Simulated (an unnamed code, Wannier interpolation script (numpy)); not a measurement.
# honeycomb GaSb sheet capped with F on both sides: intrinsic spin Hall effect, part 2 of 2

How well does honeycomb GaSb sheet capped with F on both sides turn a charge current into a spin current?

unnamed code; PBE, plane waves, spinors with spin–orbit coupling; Wannier interpolation.

So far. Step 4 (Self-consistent run): The run, held to time reversal, converged; its Fermi energy lies at -3.78 eV on this program's zero. Step 5 (Topological invariants): The Z₂ index is 1: the filled bands are those of a quantum spin Hall system, with protected edge states across the direct gap.

**7. Sums over the zone**

Level of this step: Wannier interpolation of PBE plane-wave DFT on spinors with spin-orbit coupling, PAW potentials; rigid bands, intrinsic parts (Wannier interpolation script (numpy)).

Now the model is summed over the zone. Several meshes show the convergence; the finer ones use the symmetry of the state to skip equivalent points.

A script picks the subspace from the projections, lowers the spread by a short descent, and takes spin and orbital operators from the orthonormalised projections. Pairs of states closer than 0.02 eV are damped in the spin and orbital sums (the key broadening serves the optics alone). Meshes are rounded to multiples of the Wannier mesh, and the results are averaged over the point group, which imposes its zeros and equalities. The tops of the windows are set anew from the energies on the Wannier mesh. The cell holds 17.4 Å along the normal, vacuum included. Logs give S/cm of that cell; tables and results give the sheet's conductance, and components with a current or field along the normal have no meaning.

Input file berry.in:

```
seed = w
model = projections
fermi_energy = -3.78413
temperature = 100
threads = 4
electrons = 42
meshes = 40 40 1  88 88 1  132 132 1
reduce_mesh = true
outer_window = -34.62 8.61
frozen_window = -34.62 -0.78
subspace_iterations = 15
spread_steps = 150
start = atomic
broadening = 0.1
plane = -0.5 -0.5 -0.0  1 0 0  0 1 0
plane_points = 61
node_window = 0.2
node_mesh = 10
bands_file = bands.tsv
path = 0 0 0  0.5 0 -0  0.33333333 0.33333333 0  0 0 0
check_window = 1.5
```

Command:

```sh
python berry.py berry.in
```

The program printed:

```text
Wannier interpolation of Berry-phase quantities

 bands 82, functions 52, k-points 16 (4 4 1), neighbours 8
 states in the outer window: 74 to 81; frozen: 44 to 46
 subspace: Omega_I = 35.9112 A^2 after 15 iterations; least singular value of the projections 4.16e-01; spread descent 150 steps; share on the trial orbitals 0.9893
 total spread 41.4072 A^2
   n      centre (A)                     spread (A^2)
   1   -0.7545    3.0936    9.1174     1.7965
   2   -0.7545    3.0936    9.1174     1.7965
   3    0.0018    2.6653    8.1305     2.1383
   4    0.0018    2.6653    8.1305     2.1383
   5    0.7484    3.1018    9.1203     1.8058
   6    0.7484    3.1018    9.1203     1.8058
[...]
sums are averaged over 12 operations of the point group (6 with time reversal)
 Fermi level of the model for 42 electrons at 100 K: -3.7841 eV (+0 meV from the typed one)

 bands on the path within 1.5 eV of the Fermi level: miss against the run's own, r.m.s. 18.5 meV, largest 61 meV (218 levels)
 model ready after 9 s

 anomalous Hall conductivity at the Fermi level (S/cm)
   mesh            T = 0: yz          zx          xy    |  T: yz          zx          xy       seconds   points summed
   40   40    1          0.0         0.0         0.0  |         0.0         0.0         0.0       2.3      1600
   88   88    1          0.0         0.0         0.0  |         0.0         0.0         0.0       1.3       832
  132  132    1          0.0         0.0         0.0  |         0.0         0.0         0.0       2.5      1728
 mesh 40 40 1: spin Hall z:xy x:yz y:zx     116.4       0.6       1.8; orbital    -346.7     -15.2    -139.9; Nernst   0.000   0.000   0.000
 mesh 88 88 1: spin Hall z:xy x:yz y:zx     452.7       0.6       5.6; orbital      -1.7     -15.2      32.7; Nernst   0.000   0.000   0.000
 mesh 132 132 1: spin Hall z:xy x:yz y:zx     272.7       0.6       3.6; orbital    -190.0     -15.2     -60.3; Nernst   0.000   0.000   0.000
 largest part removed by the averaging on the shifted mesh 40 40 1 (noise of model and mesh): ahc 1, shc 2, ohc 15

 at the Fermi level, T = 100 K: states below 42.000, density of states 0.006 /eV a cell
[...]
plasma energies xx yy zz (eV):    0.068    0.068    0.000
[...]
spin Hall conductivity ((hbar/e) S/cm); rows current, columns field
   x        -8.6        0.0        0.0
             0.0        8.6        0.6
             0.0       -3.6        0.0
   y         0.0        8.6       -0.6
             8.6        0.0        0.0
             3.6        0.0        0.0
   z         0.0      272.7        0.0
          -272.7        0.0        0.0
             0.0        0.0        0.0
 orbital (atom-centred) Hall conductivity ((hbar/e) S/cm); rows current, columns field
   x       -49.5        0.0        0.0
             0.0       49.5      -15.2
             0.0       60.3        0.0
   y         0.0       49.5       15.2
            49.5        0.0        0.0
           -60.3        0.0        0.0
   z         0.0     -190.0        0.0
           190.0        0.0        0.0
             0.0        0.0        0.0
[...]
curvature map on 61 x 61 points: largest |Omega| x y z (A^2)        0.6        0.7       22.7

 touching points of neighbouring bands within 0.2 eV: 0 found (0 s; the search isn't exhaustive)
    k (fractional)              lower band  E-EF (eV)  Chern number

 done after 22 s
```

Elapsed: 22 s, on 4 threads of Arm Neoverse V2, shared host; peak memory 0.24 GiB; 42 s of CPU time.

The model follows the run's bands within 1.5 eV of the Fermi energy to 18 meV r.m.s. and 61 meV at worst, inside the 50 and 400 meV that were set as limits.

Wannier model against the run's bands. The electronic bands at the labelled points (eV, zero at the Fermi level of the self-consistent run; # counts the bands kept):

| point | #13 | #14 | #15 | #16 | #17 | #18 | #19 | #20 |
| --- | --- | --- | --- | --- | --- | --- | --- | --- |
| Γ | -0.42 | -0.42 | -0.01 | -0.01 | 0.01 | 0.01 | 1.73 | 1.73 |
| M | -2.84 | -2.84 | -1.03 | -1.03 | 1.58 | 1.58 | 2.81 | 2.81 |
| K | -2.99 | -2.93 | -1.81 | -1.65 | 2.94 | 3.02 | 4.24 | 4.57 |
| Γ | -0.42 | -0.42 | -0.01 | -0.01 | 0.01 | 0.01 | 1.73 | 1.73 |

The same for DFT:

| point | #13 | #14 | #15 | #16 | #17 | #18 | #19 | #20 |
| --- | --- | --- | --- | --- | --- | --- | --- | --- |
| Γ | -0.42 | -0.42 | -0.01 | -0.01 | 0.01 | 0.01 | 1.73 | 1.73 |
| M | -2.84 | -2.84 | -1.03 | -1.03 | 1.58 | 1.58 | 2.81 | 2.81 |
| K | -2.98 | -2.93 | -1.89 | -1.74 | 2.94 | 2.99 | 4.22 | 4.59 |
| Γ | -0.42 | -0.42 | -0.01 | -0.01 | 0.01 | 0.01 | 1.73 | 1.73 |

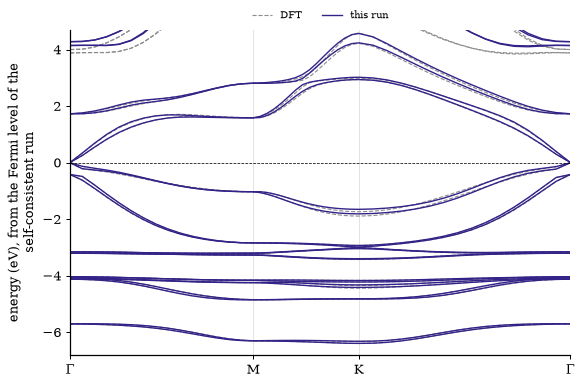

Electronic bands along the path; dashed: DFT.

On the meshes from coarse to fine the spin Hall component z:xy at 100 K reads 0.521, 2.027 and 1.221 (hbar/e) e²/h. The last step changes it by about 66 %, so the sum is not converged.

T = 100 K, mesh [132, 132, 1]. Spin Hall conductivity, z:xy against shift of the Fermi energy, zero at the neutral filling:

| shift of the Fermi energy (eV) | spin Hall conductivity, z:xy ((hbar/e) e²/h) |
| --- | --- |
| -1.50 | 0.246 |
| -1.25 | 0.272 |
| -1.00 | 0.314 |
| -0.75 | 0.396 |
| -0.50 | 0.586 |
| -0.25 | 1.04 |
| 0.00 | 1.22 |
| 0.25 | -0.055 |
| 0.50 | -0.113 |
| 0.75 | -0.152 |
| 1.00 | -0.177 |
| 1.25 | -0.196 |
| 1.50 | -0.196 |

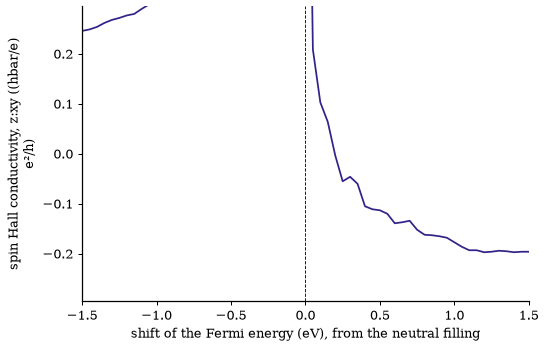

Spin Hall conductivity, z:xy, plotted against shift of the Fermi energy.

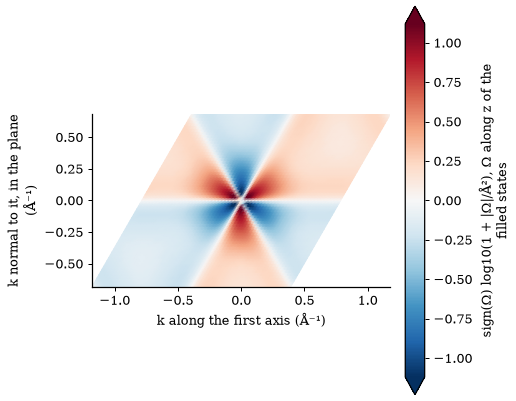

Sign(Ω) log10(1 + |Ω|/Å²), Ω along z of the filled states over k along [1.0, 0.0, 0.0] and k along [0.0, 1.0, 0.0].

**8. Outcome**

```
spin Hall conductivity z:xy (spin:current,field) at 100 K : 1.221 (hbar/e) e²/h
Wannier functions                                         : 52, miss along the path 18 meV r.m.s. near the Fermi energy
direct gap between filled and empty bands                 : open
Z₂ index of the sheet                                     : 1
```

What this shows: The spin Hall conductivity z:xy is 1.22 (hbar/e) e²/h. The Z₂ index is 1: the filled bands are those of a quantum spin Hall system, with protected edge states across the direct gap. Semilocal functionals can invert narrow gaps falsely. In doubt: the spin Hall value (not converged in the mesh). The curvature on the map reaches about 23 Å². Only the intrinsic part is computed; wherever there are carriers, scattering adds side-jump and skew parts of either sign.

[Logs and program files are shortened in this print: banners, set-up blocks, solver, clock and traceback lines can be left out without a mark of their own.]

[Logs are printed without paths, hosts, clocks, repeated set-up lines and the standing remarks that a program may print on its own settings, such as how far it seeks lower states.]

[Hosts, paths, dates, database ids (printed as entryN), source tags and the programs' standing remarks are cut or masked in the printed files.]

[Where a cell is said to come from a database of computed structures, the database is the Materials Project.]

[Lattice constants of own cells that a recipe calls measured were typed without a cited source.]
